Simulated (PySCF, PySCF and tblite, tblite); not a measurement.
**C4H9BClN: a path driven as rotation about a bond, and NMR exchange**

How fast is rotation about a bond in C4H9BClN (`C=CB(Cl)N(C)C`), and when do the exchanging lines merge?

Computed with tblite 0.8.0 (tight binding) and PySCF 2.14.0 (DFT, with response routines of our own); each step states its level. Atoms count from 0 throughout.

## 1. The molecule as given

16 atoms, charge 0, multiplicity 1; geometry from: force field or distance geometry start.

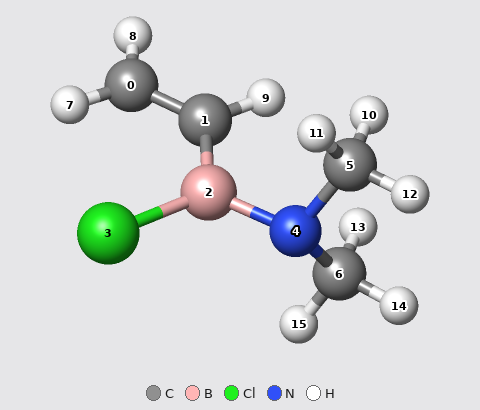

The starting geometry (carbon grey, boron pink, chlorine green, nitrogen blue, hydrogen white), atoms numbered.

## 2. GFN2-xTB relaxation, start minimum

The job: settings as JSON, then the geometry in Å.

```
{"job": {"xc": "GFN2-xTB", "basis": "xTB", "kind": "relax"}, "charge": 0, "multiplicity": 1}
C      2.645400     0.623300    -0.584100
C      1.468200     0.347300    -0.001900
B      0.159000     0.055900    -0.805600
Cl     0.150200     0.115500    -2.665000
N     -1.175700    -0.265900    -0.084700
C     -1.601600     0.856400     0.756300
C     -1.053800    -1.494600     0.693600
H      2.739300     0.681300    -1.658800
H      3.522400     0.809800     0.024000
H      1.430400     0.304500     1.095800
H     -0.880900     1.035000     1.587900
H     -1.700500     1.782600     0.156500
H     -2.600900     0.644600     1.205600
H     -0.315900    -1.387100     1.523500
H     -2.044800    -1.755400     1.134700
H     -0.748300    -2.344400     0.059100
```

Launch:

```bash
$ OMP_NUM_THREADS=1 python ens_run.py task.json out
```

This one command runs the whole study; its stages follow in the order run.

The log of the run:

```text
step      E/eV     max force
  0    -594.25646    2.003
  1    -594.38992    1.678
  2    -594.50961    0.964
  3    -594.54025    0.604
  4    -594.56183    0.422
  5    -594.57062    0.269
  6    -594.58024    0.192
  7    -594.58324    0.203
  8    -594.58679    0.155
  9    -594.58878    0.130
 10    -594.59087    0.135
 11    -594.59296    0.137
 12    -594.59505    0.104
 13    -594.59659    0.093
 14    -594.59786    0.091
 15    -594.59919    0.122
 16    -594.60060    0.122
 17    -594.60201    0.098
 18    -594.60349    0.098
 19    -594.60513    0.126
 20    -594.60674    0.109
 21    -594.60788    0.083
 22    -594.60860    0.077
 23    -594.60925    0.078
 24    -594.61000    0.079
 25    -594.61072    0.078
 26    -594.61125    0.065
 27    -594.61167    0.059
 28    -594.61216    0.075
 29    -594.61281    0.081
 30    -594.61349    0.074
 31    -594.61406    0.058
 32    -594.61457    0.064
 33    -594.61512    0.069
 34    -594.61564    0.064
 35    -594.61597    0.046
 36    -594.61614    0.027
 37    -594.61625    0.028
 38    -594.61636    0.024
 39    -594.61648    0.025
 40    -594.61663    0.031
 41    -594.61684    0.045
 42    -594.61718    0.056
 43    -594.61771    0.059
 44    -594.61843    0.078
 45    -594.61951    0.111
 46    -594.62173    0.182
 47    -594.62436    0.341
 48    -594.63099    0.418
 49    -594.64778    0.475
 50    -594.67149    0.737
 51    -594.69494    1.276
 52    -594.71045    0.518
 53    -594.71215    0.617
 54    -594.71227    0.595
 55    -594.71224    0.596
 56    -594.71219    0.601
 57    -594.71220    0.597
 58    -594.71218    0.600
 59    -594.71222    0.597
 60    -594.71225    0.595
 61    -594.71241    0.588
 62    -594.71274    0.578
 63    -594.71365    0.553
 64    -594.71584    0.536
 65    -594.72102    0.540
 66    -594.73174    0.518
 67    -594.75003    0.463
 68    -594.77353    0.402
 69    -594.79770    0.317
 70    -594.80785    0.618
 71    -594.82657    0.940
 72    -594.85177    0.737
 73    -594.87541    0.449
 74    -594.89958    0.505
 75    -594.91386    0.754
 76    -594.94869    0.880
 77    -594.97354    0.506
 78    -594.99951    0.565
 79    -595.02230    0.518
 80    -595.05361    0.412
 81    -595.09571    0.635
 82    -595.11627    0.552
 83    -595.13467    0.398
 84    -595.17019    0.454
 85    -595.18837    0.509
 86    -595.21201    0.451
 87    -595.24239    0.439
 88    -595.26398    0.494
 89    -595.27780    0.512
 90    -595.30042    0.291
 91    -595.32080    0.252
 92    -595.34390    0.325
 93    -595.36110    0.357
 94    -595.37986    0.380
 95    -595.40348    0.359
 96    -595.42402    0.476
 97    -595.45289    0.612
 98    -595.47907    0.392
 99    -595.49706    0.259
100    -595.50377    0.188
101    -595.50824    0.155
102    -595.51130    0.143
103    -595.51369    0.130
104    -595.51583    0.115
105    -595.51774    0.118
106    -595.51979    0.119
107    -595.52211    0.136
108    -595.52496    0.145
109    -595.52780    0.139
110    -595.52982    0.128
111    -595.53110    0.088
112    -595.53242    0.080
113    -595.53386    0.079
114    -595.53510    0.085
115    -595.53615    0.086
116    -595.53731    0.080
117    -595.53886    0.093
118    -595.54071    0.105
119    -595.54238    0.132
120    -595.54387    0.113
121    -595.54538    0.103
122    -595.54759    0.114
123    -595.54961    0.098
124    -595.55146    0.084
125    -595.55277    0.079
126    -595.55393    0.066
127    -595.55512    0.117
128    -595.55654    0.130
129    -595.55842    0.103
130    -595.56153    0.127
131    -595.56401    0.150
132    -595.57065    0.205
133    -595.57705    0.278
134    -595.58337    0.243
135    -595.58245    0.232
136    -595.59083    0.209
137    -595.59256    0.142
138    -595.59571    0.107
139    -595.59749    0.125
140    -595.59922    0.111
141    -595.60120    0.088
142    -595.60320    0.146
143    -595.60572    0.119
144    -595.60753    0.125
145    -595.60975    0.091
146    -595.61030    0.069
147    -595.61098    0.059
148    -595.61133    0.052
149    -595.61149    0.031
150    -595.61160    0.030
151    -595.61172    0.021
152    -595.61186    0.028
153    -595.61195    0.021
154    -595.61203    0.017
155    -595.61210    0.021
156    -595.61221    0.025
157    -595.61237    0.032
158    -595.61258    0.028
159    -595.61278    0.025
160    -595.61292    0.017
161    -595.61299    0.016
162    -595.61302    0.014
163    -595.61305    0.014
164    -595.61309    0.014
165    -595.61314    0.017
166    -595.61320    0.017
167    -595.61326    0.016
168    -595.61332    0.020
169    -595.61339    0.023
170    -595.61348    0.023
171    -595.61356    0.016
172    -595.61362    0.016
173    -595.61367    0.015
174    -595.61372    0.020
175    -595.61378    0.021
176    -595.61383    0.018
177    -595.61389    0.016
178    -595.61394    0.018
179    -595.61399    0.017
180    -595.61404    0.016
181    -595.61408    0.015
182    -595.61411    0.017
183    -595.61414    0.014
184    -595.61416    0.008
185    -595.61417    0.004
186    -595.61417    0.005
187    -595.61417    0.005
188    -595.61418    0.003
189    -595.61418    0.002
```

Relaxing gained 1.358 eV and moved the atoms by 1.37 Å on average (rms).

## 3. Relaxed scan, rotation

The job: settings as JSON, then the geometry in Å.

```
{"job": {"xc": "GFN2-xTB", "basis": "xTB", "coordinate": [["t", [3, 2, 1, 0], 0.25], ["t", [3, 2, 1, 9], 0.25], ["t", [4, 2, 1, 0], 0.25], ["t", [4, 2, 1, 9], 0.25]], "kind": "drive"}, "charge": 0, "multiplicity": 1}
C      2.841436     0.038109    -0.846324
C      1.789834    -0.095228    -0.043876
B      0.339314     0.347207    -0.419695
Cl     0.146469     1.288960    -1.885638
N     -0.798683     0.052718     0.323931
C     -2.136768     0.490975    -0.017590
C     -0.811884    -0.739546     1.534420
H      2.745267     0.463398    -1.832501
H      3.834581    -0.270391    -0.559425
H      1.973857    -0.531388     0.931766
H     -2.786137    -0.373633    -0.181788
H     -2.555019     1.086509     0.798740
H     -2.115478     1.093786    -0.920769
H     -1.191791    -0.144657     2.370265
H     -1.466905    -1.606318     1.406872
H      0.184310    -1.091557     1.778503
```

The log of the run:

```text
point  coordinate     E/eV
  0     95.200     -595.61163
  1    110.200     -595.61236
  2    125.200     -595.60383
  3    140.100     -595.59059
  4    155.200     -595.57659
  5    170.200     -595.56873
  6    185.300     -595.57009
  7    200.400     -595.58113
  8    215.300     -595.59235
  9    230.100     -595.58395
 10    244.900     -595.55523
 11    259.900     -595.50827
```

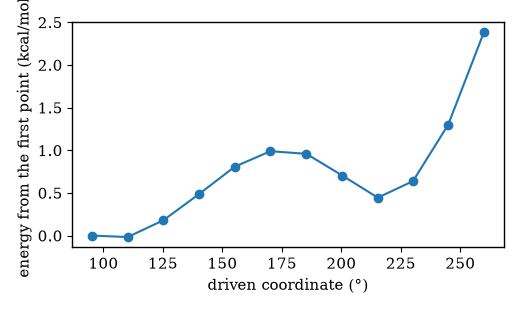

Energy along the scan.

## 4. Nudged elastic band, leg 1

Changed since step 3:

```diff
@@ -1,2 +1,2 @@
-{"job": {"xc": "GFN2-xTB", "basis": "xTB", "coordinate": [["t", [3, 2, 1, 0], 0.25], ["t", [3, 2, 1, 9], 0.25], ["t", [4, 2, 1, 0], 0.25], ["t", [4, 2, 1, 9], 0.25]], "kind": "drive"}, "charge": 0, "multiplicity": 1}
+{"job": {"xc": "GFN2-xTB", "basis": "xTB", "kind": "neb"}, "charge": 0, "multiplicity": 1}
 C      2.841436     0.038109    -0.846324
```

The log of the run:

```text
image   E - E0 / eV
  0       0.0000
  1       0.0070
  2       0.0117
  3       0.0361
  4       0.0457
  5       0.0376
  6       0.0197
```

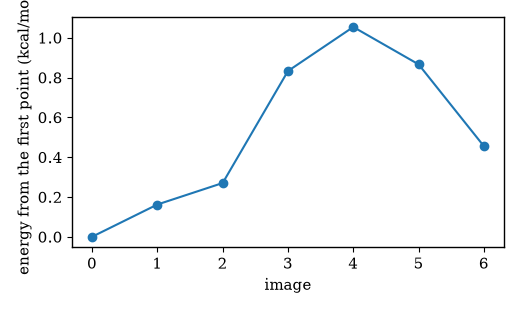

Energy along the band.

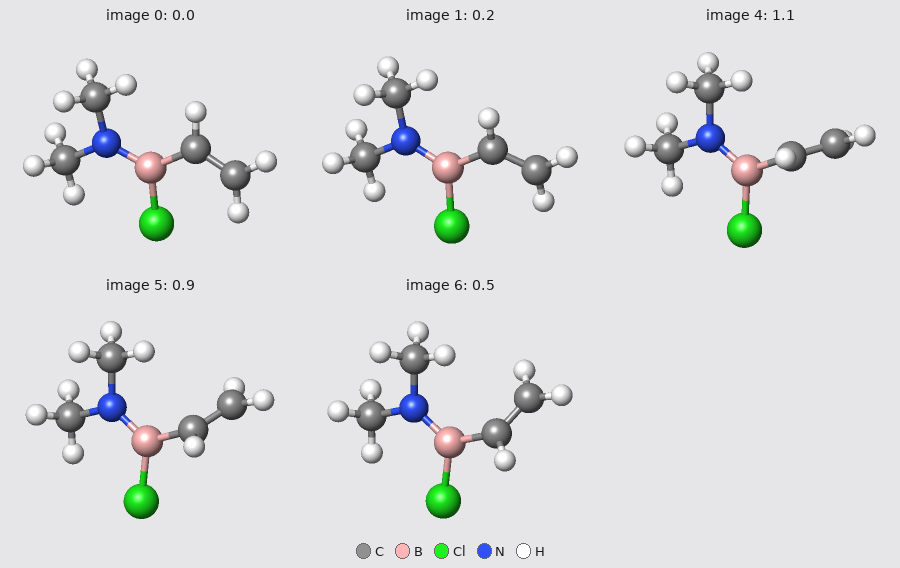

Images along the band, with energies in kcal/mol.

## 5. Saddle search, leg 1

The job: settings as JSON, then the geometry in Å.

```
{"job": {"xc": "GFN2-xTB", "basis": "xTB", "kind": "saddle"}, "charge": 0, "multiplicity": 1}
C      2.708577     0.228955    -0.402110
C      1.652972    -0.523992    -0.670278
B      0.196729     0.007150    -0.937068
Cl    -0.180662     0.575954    -2.549593
N     -0.786883     0.023211     0.037122
C     -2.141756     0.495892    -0.153282
C     -0.566145    -0.453470     1.386206
H      2.628708     1.300253    -0.308701
H      3.697047    -0.181278    -0.266265
H      1.806597    -1.596835    -0.751170
H     -2.850764    -0.326819    -0.028745
H     -2.374034     1.268880     0.583693
H     -2.251010     0.909688    -1.151767
H     -0.783974     0.338876     2.107585
H     -1.223588    -1.301361     1.598232
H      0.468186    -0.765104     1.506141
```

The log of the run:

```text
step      E/eV     max force
  0    -595.56848   0.0369
  1    -595.56965   0.1109
  2    -595.56957   0.0421
  3    -595.57015   0.0170
  4    -595.57024   0.0256
  5    -595.57027   0.0020
lowest wavenumbers (cm-1): -61.2 95.5 149.0 161.3 180.1 195.2
```

Point group C1; 1 imaginary mode, 61i cm⁻¹, carried by C0, H7, H9, C1. Steps downhill from it reached both ends.

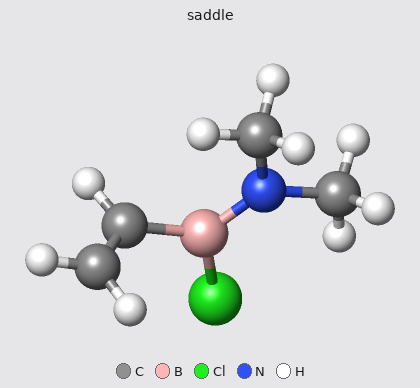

The saddle point.

## 6. Shieldings, start: BHandHLYP/pcSseg-1

The job: settings as JSON, then the geometry in Å.

```
{"job": {"kind": "nmr", "xc": "BHandHLYP", "basis": "pcSseg-1", "pop": false}, "charge": 0, "multiplicity": 1}
C      2.841436     0.038109    -0.846324
C      1.789834    -0.095228    -0.043876
B      0.339314     0.347207    -0.419695
Cl     0.146469     1.288960    -1.885638
N     -0.798683     0.052718     0.323931
C     -2.136768     0.490975    -0.017590
C     -0.811884    -0.739546     1.534420
H      2.745267     0.463398    -1.832501
H      3.834581    -0.270391    -0.559425
H      1.973857    -0.531388     0.931766
H     -2.786137    -0.373633    -0.181788
H     -2.555019     1.086509     0.798740
H     -2.115478     1.093786    -0.920769
H     -1.191791    -0.144657     2.370265
H     -1.466905    -1.606318     1.406872
H      0.184310    -1.091557     1.778503
```

The log of the run:

```text
coarse grid: 13696 points
cycle   1  E = -697.4470425735  dE =  9.663e-01  |g| = 3.244e-01  |ddm| = 3.338e+00
cycle   2  E = -697.4731605720  dE = -2.612e-02  |g| = 1.752e-01  |ddm| = 4.896e-01
cycle   3  E = -697.4801874172  dE = -7.027e-03  |g| = 4.112e-02  |ddm| = 1.826e-01
cycle   4  E = -697.4805601795  dE = -3.728e-04  |g| = 1.183e-02  |ddm| = 3.618e-02
cycle   5  E = -697.4805889420  dE = -2.876e-05  |g| = 4.824e-03  |ddm| = 1.236e-02
cycle   6  E = -697.4805940075  dE = -5.066e-06  |g| = 9.591e-04  |ddm| = 4.059e-03
final grid: 127128 points
cycle   7  E = -697.5114191365  dE = -1.944e-05  |g| = 3.487e-03  |ddm| = 1.507e-02
cycle   8  E = -697.5114201508  dE = -1.014e-06  |g| = 2.877e-03  |ddm| = 4.528e-03
cycle   9  E = -697.5114221731  dE = -2.022e-06  |g| = 2.461e-04  |ddm| = 2.119e-03
cycle  10  E = -697.5114221825  dE = -9.457e-09  |g| = 1.526e-04  |ddm| = 2.515e-04
cycle  11  E = -697.5114221878  dE = -5.283e-09  |g| = 1.206e-05  |ddm| = 1.091e-04
cycle  12  E = -697.5114221879  dE = -4.184e-11  |g| = 3.333e-06  |ddm| = 1.649e-05
converged SCF energy = -697.5114221879

GIAO shielding tensors (ppm)
atom      isotropic    diamagn.    paramagn.     s11        s22        s33       span
  0 C       37.376     252.868    -215.492    -96.630     42.176    166.582    263.212
  1 C       47.483     259.888    -212.405    -80.215     44.940    177.724    257.939
  2 B       69.134     193.744    -124.611     40.521     75.189     91.690     51.169
  3 Cl     900.982    1151.576    -250.594    720.875    941.519   1040.553    319.677
  4 N      158.290     325.584    -167.294     56.860    197.932    220.078    163.218
  5 C      145.078     243.037     -97.959    126.171    127.372    181.692     55.522
  6 C      146.647     244.471     -97.824    124.981    131.895    183.064     58.083
  7 H       25.249      31.859      -6.609     21.508     23.359     30.882      9.374
  8 H       25.463      28.771      -3.308     22.588     24.698     29.102      6.513
  9 H       25.367      33.369      -8.002     22.566     23.329     30.205      7.639
 10 H       29.373      29.047       0.326     25.597     26.649     35.872     10.275
 11 H       29.389      28.803       0.585     25.498     26.744     35.925     10.427
 12 H       27.440      29.969      -2.529     20.681     30.417     31.221     10.541
 13 H       29.195      29.540      -0.344     25.180     26.631     35.774     10.594
 14 H       29.243      29.750      -0.507     25.196     26.793     35.742     10.546
 15 H       28.157      31.439      -3.282     22.466     28.659     33.345     10.879
```

Wall time 15 s (1 thread of Arm Neoverse V2, shared host); peak memory 0.78 GiB.

In short: HOMO -8.24 eV, LUMO 0.31 eV; dipole 2.61 D.

(Part 1 of 2 ends here.)
